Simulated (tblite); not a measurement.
# Geometry relaxation of C5H14AlNS

System: C5H14AlNS.
Method: GFN2-xTB geometry optimisation, gas phase (tblite 0.8.0).

It belongs to a series of runs on one base structure; here: constitutional isomer.

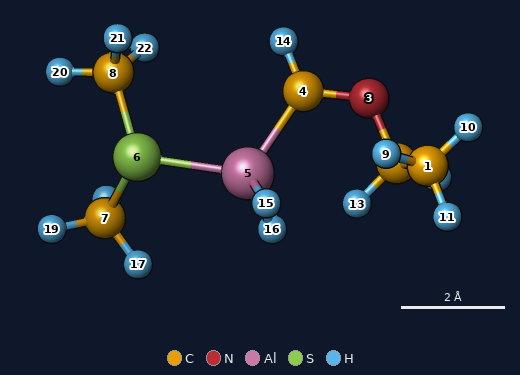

The structure as given in the input (ball-and-stick view, seen at a tilt; atoms are numbered from 1 in the order of the input). Sticks mark near contacts.

**The input**
```
{"job": {"kind": "relax", "xc": "GFN2-xTB", "basis": "xTB"}, "charge": 0, "multiplicity": 1}
C      3.740500     0.390900     0.317500
C      2.686900    -0.088900    -0.685100
N      1.904200     0.979300    -1.184200
C      0.646900     1.061000    -0.860000
Al    -0.040900    -0.329600     0.342100
S     -2.210800    -0.159700     0.751100
C     -3.013600    -1.692300     0.429400
C     -2.983100     1.253300     0.071500
H      3.199100     0.878500     1.164300
H      4.402000     1.123500    -0.160900
H      4.320700    -0.444200     0.730600
H      3.209700    -0.612900    -1.523100
H      2.053200    -0.845700    -0.177000
H      0.073900     1.877000    -1.256300
H      0.869900    -0.338100     1.651400
H      0.194700    -1.737500    -0.366100
H     -2.267300    -2.509400     0.551300
H     -3.395000    -1.746200    -0.611200
H     -3.858700    -1.787700     1.123500
H     -4.087700     1.126000     0.130300
H     -2.698900     2.211200     0.574400
H     -2.756000     1.410700    -1.014400
```

The first line tells a small driver script what to run in tblite; the rest is the geometry in Å.

Run as:
```bash
OMP_NUM_THREADS=1 python <driver script> task.json out
```

**The program's output**
```
step      E/eV     max force
  0    -680.15771    3.617
  1    -680.61286    2.597
  2    -680.87894    1.355
  3    -681.02787    1.091
  4    -681.14718    0.786
  5    -681.21160    0.544
  6    -681.24866    0.493
  7    -681.28483    0.437
  8    -681.31013    0.403
  9    -681.32685    0.314
 10    -681.34230    0.333
 11    -681.35881    0.355
 12    -681.37557    0.443
 13    -681.39407    0.392
 14    -681.41138    0.280
 15    -681.42382    0.257
 16    -681.43088    0.227
 17    -681.43540    0.205
 18    -681.43938    0.131
 19    -681.44258    0.118
 20    -681.44495    0.121
 21    -681.44735    0.148
 22    -681.45049    0.133
 23    -681.45426    0.138
 24    -681.45794    0.127
 25    -681.46081    0.099
 26    -681.46285    0.106
 27    -681.46455    0.097
 28    -681.46596    0.072
 29    -681.46691    0.072
 30    -681.46760    0.061
 31    -681.46833    0.064
 32    -681.46934    0.094
 33    -681.47072    0.120
 34    -681.47244    0.115
 35    -681.47439    0.111
 36    -681.47647    0.109
 37    -681.47875    0.105
 38    -681.48141    0.135
 39    -681.48449    0.141
 40    -681.48774    0.122
 41    -681.49096    0.119
 42    -681.49433    0.104
 43    -681.49819    0.145
 44    -681.50245    0.145
 45    -681.50630    0.131
 46    -681.50943    0.111
 47    -681.51251    0.151
 48    -681.50886    0.368
 49    -681.51829    0.168
 50    -681.52077    0.121
 51    -681.52678    0.092
 52    -681.52885    0.098
 53    -681.53257    0.150
 54    -681.53452    0.107
 55    -681.53590    0.065
 56    -681.53682    0.053
 57    -681.53754    0.049
 58    -681.53801    0.052
 59    -681.53856    0.051
 60    -681.53923    0.059
 61    -681.53993    0.058
 62    -681.54058    0.062
 63    -681.54123    0.073
 64    -681.54198    0.081
 65    -681.54279    0.069
 66    -681.54374    0.066
 67    -681.54490    0.064
 68    -681.54595    0.099
 69    -681.54759    0.114
 70    -681.54923    0.084
 71    -681.55062    0.097
 72    -681.55171    0.101
 73    -681.55284    0.097
 74    -681.55423    0.122
 75    -681.55571    0.102
 76    -681.55708    0.087
 77    -681.55817    0.061
 78    -681.55912    0.068
 79    -681.56014    0.071
 80    -681.56116    0.070
 81    -681.56234    0.078
 82    -681.56385    0.094
 83    -681.56480    0.159
 84    -681.56689    0.071
 85    -681.56825    0.072
 86    -681.56995    0.080
 87    -681.57124    0.095
 88    -681.57351    0.099
 89    -681.57566    0.081
 90    -681.57801    0.119
 91    -681.57970    0.148
 92    -681.58212    0.150
 93    -681.58473    0.094
 94    -681.58818    0.079
 95    -681.58977    0.079
 96    -681.59182    0.119
 97    -681.59373    0.095
 98    -681.59612    0.100
 99    -681.59759    0.084
100    -681.59876    0.064
101    -681.59970    0.052
102    -681.60072    0.057
103    -681.60171    0.064
104    -681.60267    0.080
105    -681.60365    0.096
106    -681.60497    0.104
107    -681.60718    0.104
108    -681.61103    0.172
109    -681.61647    0.183
110    -681.62216    0.186
111    -681.62695    0.152
112    -681.63102    0.089
113    -681.63378    0.110
114    -681.63569    0.103
115    -681.63713    0.127
116    -681.63880    0.106
117    -681.64212    0.092
118    -681.64511    0.122
119    -681.64864    0.104
120    -681.65104    0.140
121    -681.65361    0.108
122    -681.65655    0.108
123    -681.66022    0.107
124    -681.66308    0.100
125    -681.66541    0.100
126    -681.66725    0.096
127    -681.66895    0.088
128    -681.67056    0.101
129    -681.67197    0.079
130    -681.67302    0.055
131    -681.67382    0.065
132    -681.67460    0.078
133    -681.67547    0.059
134    -681.67646    0.062
135    -681.67717    0.049
136    -681.67783    0.072
137    -681.67854    0.064
138    -681.67919    0.047
139    -681.67963    0.040
140    -681.67989    0.034
141    -681.68009    0.029
142    -681.68027    0.022
143    -681.68040    0.024
144    -681.68050    0.022
145    -681.68060    0.027
146    -681.68072    0.025
147    -681.68084    0.020
148    -681.68095    0.021
149    -681.68108    0.022
150    -681.68127    0.035
151    -681.68153    0.047
152    -681.68185    0.043
153    -681.68217    0.039
154    -681.68248    0.034
155    -681.68278    0.044
156    -681.68305    0.041
157    -681.68323    0.027
158    -681.68334    0.018
159    -681.68341    0.018
160    -681.68347    0.017
161    -681.68354    0.017
162    -681.68359    0.013
163    -681.68364    0.013
164    -681.68368    0.013
165    -681.68373    0.014
166    -681.68379    0.017
167    -681.68389    0.025
168    -681.68401    0.031
169    -681.68417    0.032
170    -681.68437    0.041
171    -681.68462    0.045
172    -681.68488    0.034
173    -681.68510    0.038
174    -681.68527    0.032
175    -681.68541    0.038
176    -681.68556    0.035
177    -681.68576    0.025
178    -681.68590    0.021
179    -681.68599    0.016
180    -681.68604    0.014
181    -681.68607    0.014
182    -681.68609    0.011
183    -681.68612    0.011
184    -681.68615    0.010
```

**Trajectory as extended XYZ (Å, eV, eV/Å), 5 of the 185 frames kept, from step=0 to step=184**
```
22
Properties=species:S:1:pos:R:3:forces:R:3 step=0 energy=-680.15771
C     3.7405    0.3909    0.3175   -0.3880   0.5070   0.4600
C     2.6869   -0.0889   -0.6851    0.1910  -0.9610   0.2720
N     1.9042    0.9793   -1.1842   -1.4060   0.7870  -0.2400
C     0.6469    1.0610   -0.8600    1.1590  -0.7700   0.2790
Al   -0.0409   -0.3296    0.3421    3.4500  -0.9920  -0.4430
S    -2.2108   -0.1597    0.7511    0.8180   0.1950   2.1520
C    -3.0136   -1.6923    0.4294   -1.1240  -1.1720  -1.0880
C    -2.9831    1.2533    0.0715   -1.7660   1.7680  -1.8990
H     3.1991    0.8785    1.1643    0.4910  -0.2670  -0.6110
H     4.4020    1.1235   -0.1609   -0.1620  -0.2340   0.2390
H     4.3207   -0.4442    0.7306   -0.2010   0.2610  -0.3210
H     3.2097   -0.6129   -1.5231   -0.4030   0.5330   0.3010
H     2.0532   -0.8457   -0.1770    0.1480   0.1680  -0.1220
H     0.0739    1.8770   -1.2563    0.3220   0.9730  -0.7460
H     0.8699   -0.3381    1.6514   -0.8510   0.0950   0.3430
H     0.1947   -1.7375   -0.3661   -0.8900  -0.1830   0.1190
H    -2.2673   -2.5094    0.5513   -0.4410   0.6930   0.0990
H    -3.3950   -1.7462   -0.6112    0.2010   0.0230   0.5180
H    -3.8587   -1.7877    1.1235    0.2960  -0.2220  -0.1650
H    -4.0877    1.1260    0.1303    0.6330   0.2020   0.1510
H    -2.6989    2.2112    0.5744   -0.0670  -1.1250  -0.0200
H    -2.7560    1.4107   -1.0144   -0.0110  -0.2760   0.7200
22
Properties=species:S:1:pos:R:3:forces:R:3 step=46 energy=-681.50943
C     3.6871    0.5065    0.2675    0.0470   0.0080   0.0110
C     2.6690   -0.0321   -0.7274    0.0040   0.0270  -0.0270
N     1.8207    1.0030   -1.1921   -0.0160   0.0620   0.0640
C     0.6227    1.0303   -0.7490   -0.0620  -0.0190   0.0320
Al    0.1194   -0.5800    0.3821    0.0070  -0.0270  -0.0840
S    -2.1981   -0.0642    1.1676    0.0680   0.0010   0.0340
C    -2.9753   -1.5459    0.4659    0.0150   0.0370   0.0560
C    -2.8653    1.1673    0.0058   -0.0150  -0.0330   0.0170
H     3.1777    0.8485    1.1662   -0.0400  -0.0430   0.0230
H     4.2306    1.3452   -0.1561   -0.0080   0.0440  -0.0980
H     4.3954   -0.2742    0.5251    0.0280  -0.0410   0.0800
H     3.1802   -0.4673   -1.5896    0.0300  -0.0280  -0.0230
H     2.0701   -0.8368   -0.2237   -0.0250  -0.0190  -0.0310
H     0.0770    1.8951   -1.1566    0.0000  -0.0160   0.0240
H     0.6779   -0.8424    1.8312   -0.0840   0.0720   0.0050
H    -0.3627   -1.8497   -0.4192    0.0650  -0.0050  -0.0580
H    -2.4258   -2.4026    0.8448   -0.0270  -0.0060  -0.0040
H    -2.9122   -1.5132   -0.6186    0.0360  -0.0310   0.0330
H    -4.0086   -1.5891    0.7931   -0.0530   0.0160   0.0090
H    -3.9465    1.1441    0.0866   -0.0620   0.0040  -0.0600
H    -2.5026    2.1461    0.2984    0.0750  -0.0120   0.0480
H    -2.5411    0.9309   -1.0027    0.0160   0.0080  -0.0500
22
Properties=species:S:1:pos:R:3:forces:R:3 step=92 energy=-681.58212
C     3.7089    0.5018    0.2732    0.0270   0.0040   0.0460
C     2.6674    0.1630   -0.7845   -0.0130   0.0480   0.0120
N     1.8037    1.2639   -0.9970   -0.0120   0.0980  -0.0010
C     0.5964    1.1595   -0.5980   -0.0190   0.0290   0.0240
Al    0.0392   -0.6251    0.1833   -0.0640   0.0110   0.0170
S    -2.1804   -0.0969    1.2363    0.0320  -0.0530   0.0030
C    -3.1473   -1.5554    0.7589   -0.0270  -0.0100   0.0270
C    -2.6031    0.9531   -0.1707   -0.0300   0.0510  -0.1050
H     3.2064    0.7256    1.2120   -0.0040  -0.0200   0.0240
H     4.2917    1.3695   -0.0244   -0.0540   0.0280  -0.0600
H     4.3816   -0.3368    0.4185    0.0300  -0.0700   0.0220
H     3.1577   -0.0763   -1.7322    0.0090  -0.0540  -0.0020
H     2.0710   -0.7279   -0.4412    0.0270  -0.0490  -0.0630
H     0.0380    2.0880   -0.7875    0.0500   0.0280  -0.0380
H     0.6294   -1.1223    1.5469   -0.0220  -0.0820   0.0250
H    -0.6192   -1.6549   -0.8259    0.0470   0.0370   0.0120
H    -3.1004   -2.2582    1.5851    0.0000   0.0140  -0.0240
H    -2.7225   -2.0045   -0.1386   -0.0480   0.0400   0.0570
H    -4.1766   -1.2370    0.5951    0.1200  -0.0870   0.0200
H    -3.6816    0.9614   -0.2937   -0.0380   0.0400   0.0230
H    -2.2460    1.9524    0.0637   -0.0350  -0.0250  -0.0680
H    -2.1248    0.5765   -1.0802    0.0240   0.0220   0.0480
22
Properties=species:S:1:pos:R:3:forces:R:3 step=138 energy=-681.67919
C     3.7489    0.2515    0.3391    0.0240   0.0040  -0.0010
C     2.6516    0.2198   -0.7174    0.0200   0.0060   0.0200
N     1.9062    1.4244   -0.6990   -0.0230  -0.0040  -0.0140
C     0.6728    1.3501   -0.3786   -0.0080   0.0150  -0.0060
Al   -0.0954   -0.4899   -0.0080   -0.0010   0.0160  -0.0120
S    -2.2114    0.2341    1.0646    0.0170   0.0430   0.0020
C    -2.8368   -1.4614    1.0251    0.0440  -0.0100  -0.0120
C    -2.8622    0.8758   -0.5017   -0.0020  -0.0020   0.0420
H     3.3109    0.2838    1.3350   -0.0310   0.0100  -0.0340
H     4.3556    1.1423    0.1936    0.0090  -0.0220   0.0200
H     4.3797   -0.6303    0.2599   -0.0050   0.0010  -0.0100
H     3.1000    0.1057   -1.7100   -0.0030   0.0050   0.0060
H     1.9681   -0.6574   -0.5363    0.0050  -0.0170  -0.0080
H     0.2017    2.3456   -0.3885    0.0050  -0.0150   0.0190
H     0.2681   -1.3917    1.2270    0.0030  -0.0030   0.0120
H    -0.7635   -1.2532   -1.2264    0.0080  -0.0040   0.0130
H    -2.5263   -1.9240    1.9561   -0.0150  -0.0200   0.0210
H    -2.4014   -2.0007    0.1844   -0.0040   0.0080  -0.0020
H    -3.9196   -1.4410    0.9619   -0.0250  -0.0020  -0.0150
H    -3.9252    0.6632   -0.5553   -0.0040  -0.0130  -0.0120
H    -2.7033    1.9501   -0.4871    0.0060  -0.0220  -0.0290
H    -2.3290    0.4225   -1.3395   -0.0180   0.0260  -0.0020
22
Properties=species:S:1:pos:R:3:forces:R:3 step=184 energy=-681.68615
C     3.6885    0.1683    0.3346    0.0020  -0.0010   0.0090
C     2.6421    0.2632   -0.7678    0.0010  -0.0020   0.0000
N     1.9208    1.4789   -0.6674    0.0020   0.0040  -0.0060
C     0.6899    1.4070   -0.3359    0.0030   0.0010   0.0020
Al   -0.0743   -0.4366    0.0078    0.0010  -0.0020  -0.0010
S    -2.2151    0.2754    1.0407    0.0010  -0.0040  -0.0010
C    -2.7760   -1.4442    1.0595   -0.0050   0.0070   0.0040
C    -2.8882    0.8360   -0.5472    0.0000  -0.0030  -0.0010
H     3.1920    0.1349    1.3028   -0.0020   0.0020   0.0010
H     4.3350    1.0414    0.3010    0.0010   0.0010   0.0010
H     4.2897   -0.7288    0.2119   -0.0030  -0.0010  -0.0040
H     3.1276    0.2274   -1.7478    0.0020  -0.0050  -0.0050
H     1.9376   -0.6121   -0.6872   -0.0080  -0.0020   0.0020
H     0.2383    2.4082   -0.2666   -0.0040   0.0090   0.0020
H     0.3038   -1.3111    1.2593    0.0000   0.0020  -0.0020
H    -0.7274   -1.2378   -1.1938    0.0040   0.0000   0.0000
H    -2.5972   -1.8190    2.0621    0.0050  -0.0060   0.0050
H    -2.2088   -2.0315    0.3372    0.0030   0.0000  -0.0080
H    -3.8382   -1.4740    0.8376   -0.0040   0.0030  -0.0020
H    -3.9496    0.6107   -0.5810   -0.0020  -0.0030   0.0040
H    -2.7385    1.9103   -0.5893   -0.0010   0.0050  -0.0010
H    -2.3624    0.3529   -1.3715    0.0030  -0.0040   0.0010
```

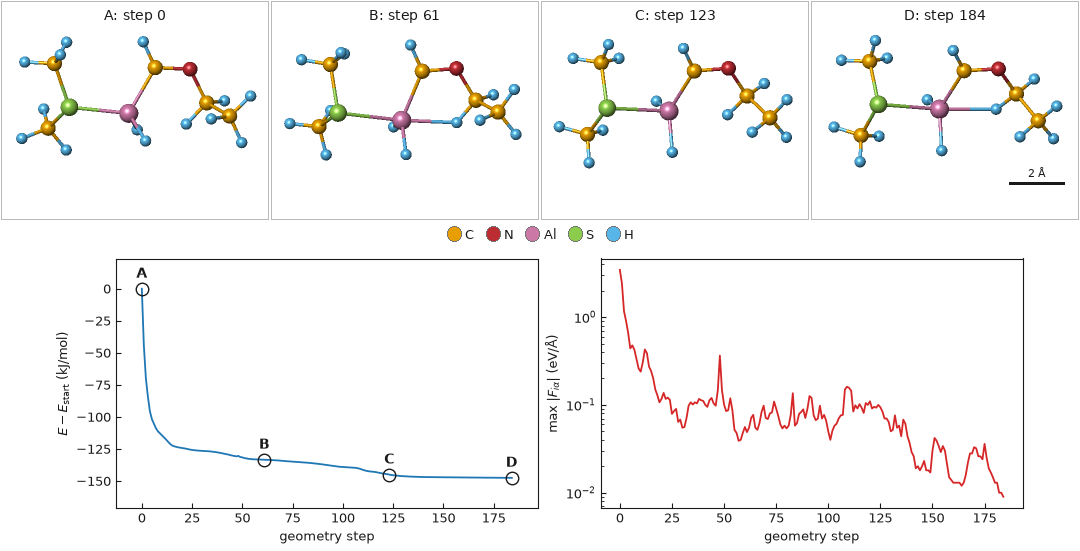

Frames of the relaxation (ball-and-stick view, seen at a tilt) above the curves, on which the letters mark them (steps are counted from 0).

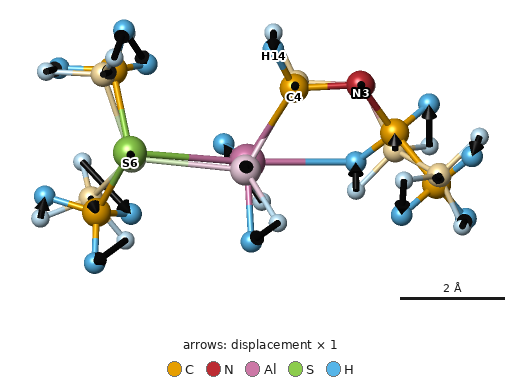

Start (faint) and end (solid) with the displacements as black arrows, at true length (ball-and-stick view, seen at a tilt). The two geometries are laid on each other by the best rigid fit. The energy falls by 147.5 kJ/mol in 184 geometry steps. The largest force component goes from 3.5 to 0.009 eV/Å. H17 moves most after the best rigid fit: 1.68 Å. Largest moves by element: H 1.68 Å, C 0.72 Å, N 0.72 Å, S 0.55 Å, Al 0.36 Å. Among the contacts that change: Al5–S6 2.215 → 2.481 Å, Al5–H13 2.218 → 2.136 Å, S6–C8 1.748 → 1.813 Å, C4–Al5 1.963 → 2.025 Å. Among the angles that change: Al5–S6–C8 115.0° → 92.5°, S6–Al5–H15 114.1° → 92.0°, Al5–S6–C7 110.3° → 89.9°. (Atoms are counted from 1 in the order of the input.)

**Summary**

| quantity | value |
| --- | --- |
| outcome | converged |
| total energy | −681.6862 eV |
| hardware | 1 CPU thread, shared host |
| wall time | 1.6 s |
| peak memory | 0.18 GiB |

Hardware used: one thread of Arm Neoverse V2. The machine was shared with other jobs.
